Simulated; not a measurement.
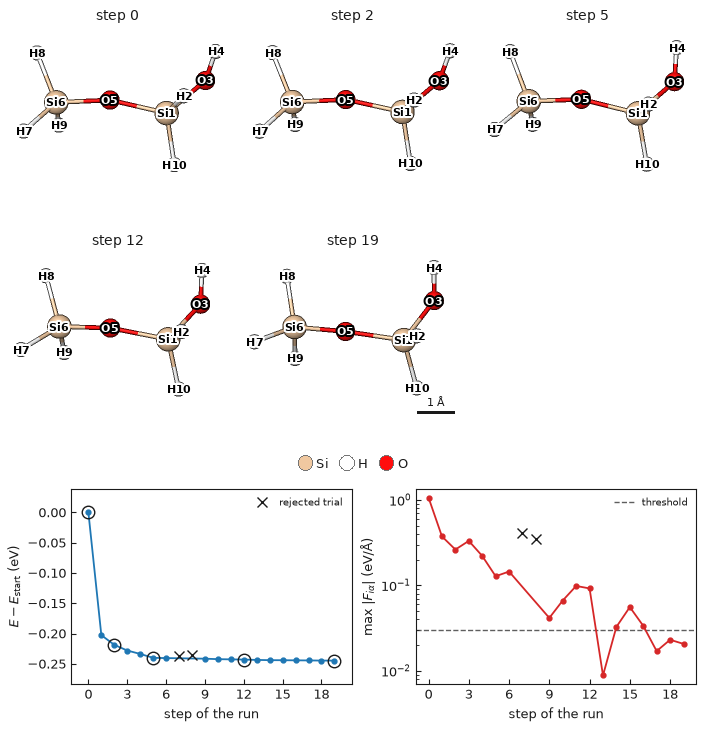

Frames of a relaxation of Si2H6O2, marked on the history of the run. The picture is a ball-and-stick view, seen at a tilt.

The run was meant to prepare an end point of a later path (reaction) calculation, from a guessed geometry; whether the relaxed structure still is that end point isn't judged here.

Level of theory: RHF/6-31G* in the program.

Input file:
```yaml
crystal:
  periodic: [false, false, false]
  atoms:
    - { symbol: Si, position_ang: [0.032413, -0.38917, 0.247861] }
    - { symbol: H, position_ang: [0.480314, -0.25108, 1.61569] }
    - { symbol: O, position_ang: [1.526508, -0.12355, -0.388681] }
    - { symbol: H, position_ang: [2.09462, 0.417379, 0.139149] }
    - { symbol: O, position_ang: [-1.089484, 0.710072, -0.142897] }
    - { symbol: Si, position_ang: [-2.293168, 1.419982, -0.990703] }
    - { symbol: H, position_ang: [-3.582329, 1.160595, -0.327106] }
    - { symbol: H, position_ang: [-2.057191, 2.871239, -1.043308] }
    - { symbol: H, position_ang: [-2.34208, 0.883102, -2.362321] }
    - { symbol: H, position_ang: [-0.442603, -1.71777, -0.142483] }
basis:
  gaussian: { orbitals: "6-31G*" }
hamiltonian:
  xc: hf
relax:
  f_tol: 0.03
  max_steps: 50
```

Launched with:
```bash
dft run input.yaml --threads 1 --pin off --max-ram 2048MiB --backend cpu --events-out ev --progress --plain --runs-dir out
```

Q: Describe the path.

A: After 17 accepted moves (19 points after the start) the energy has fallen by 0.245 eV. The largest force component goes from 1.1 to 0.021 eV/Å. The line search rejected the trial steps at points 7, 8 of the run, counted from 0. The forces were under the threshold at step 13 (counted from 0), but the run went on from there. H4 moves most after the best rigid fit: 0.54 Å. Largest moves by element: H 0.54 Å, O 0.25 Å, Si 0.10 Å. Near-neighbour distances that change, for instance: Si1–H2 1.446 → 1.471 Å, Si1–O5 1.619 → 1.628 Å, Si1–O3 1.646 → 1.640 Å. Bond angles that change, for instance: H2–Si1–O3 94.0° → 110.5°, H2–Si1–O5 112.2° → 106.9°, Si1–O5–Si6 158.5° → 153.6°. Among other motions, groups turn about O5–Si6 by about 50°, Si1–O5 by about 25°, Si1–O3 by about 25°. From step 0 to 2: H2 moves most (0.23 Å), energy −0.219 eV. From step 2 to 5: H4 moves most (0.31 Å), energy −0.021 eV. From step 5 to 12: H8 moves most (0.19 Å), energy −0.003 eV. From step 12 to 19: H atoms move most (0.24 Å), energy −0.002 eV.

Limits of the set-up: Hartree-Fock leaves out electron correlation.

The run behind this (10 atoms in its input) needed 36 s on one thread of Arm Neoverse V1, with a peak memory of 0.14 GiB. The host was shared with other jobs. The program was a development build.
